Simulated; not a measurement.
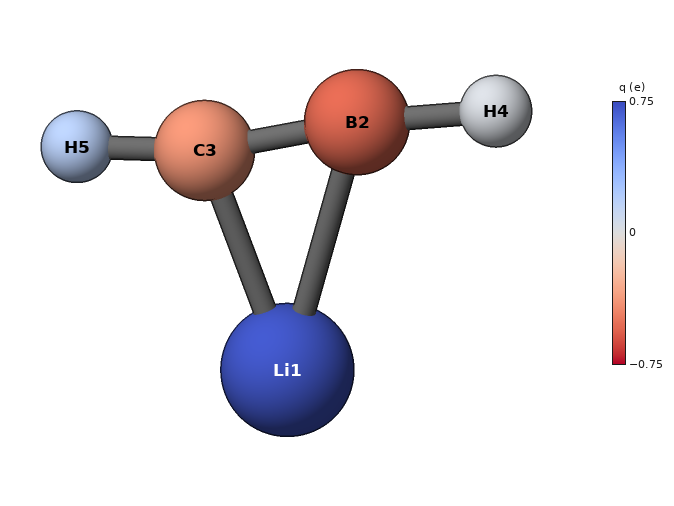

Atoms are coloured by their Mulliken charges. The geometry was computed by an optimisation with PBE0-D4/def2-TZVP. No frequency run is at hand to confirm it as a minimum. Level of theory: RKS PBE0-D4/def2-TZVP.

Q: Which atom carries the highest charge (most positive or least negative)?

A: Li1 (0.71 e).

Q: And the lowest?

A: B2 (−0.53 e).

List the Mulliken charges.

```csv
atom,value (e)
Li1,0.71
B2,−0.53
C3,−0.38
H4,0.03
H5,0.18
```

Mulliken values depend strongly on the basis set and can even reverse the polarity of a bond.

Time and hardware: the PBE0-D4/def2-TZVP run behind this (5 atoms in its input) took 4.1 s of wall time on 2 threads of Arm Neoverse V2. The host was shared, so the time is rough. The program was a development build.
